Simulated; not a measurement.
# What density does to amorphous In₂O₃

Eight cells of 75 atoms were melted with the machine-learned potential MACE-MP-0b2 and cooled within 2.7 ps, then relaxed with PBE at fixed density. Neighbours are counted within 3.0 Å of In in all cells; bars show the error that counting so few atoms brings.

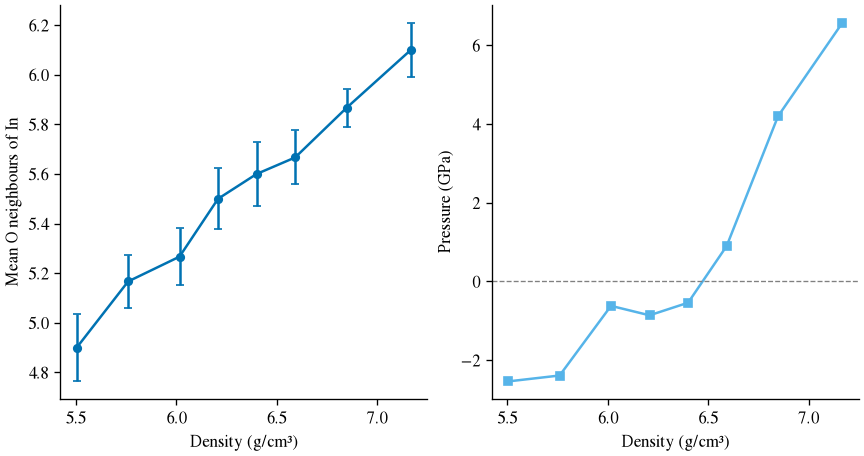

The mean number of O neighbours of an In atom rises from 4.90 at 5.504 g/cm³ to 6.10 at 7.168 g/cm³. PBE finds no pressure at about 6.47 g/cm³, the density at which such a cell would rest; so small a cell, quenched this fast, needn't agree with the real solid.

Unless a measurement is named, the values are calculated.

What the underlying runs cost (relaxation of atoms, PBE, In2O3, 75 atoms, k-mesh 1×1×1, cutoff 420 eV), on shared hosts:

| hardware | runs | wall time |
| --- | --- | --- |
| 4 threads of Arm Neoverse V2 | 1 | 5.5 min |
| 4 threads of Arm Neoverse V1 | 6 | 1.8 to 8.4 min each |
| 4 threads of AMD EPYC 9R45 (Zen 5) | 1 | 81 s |
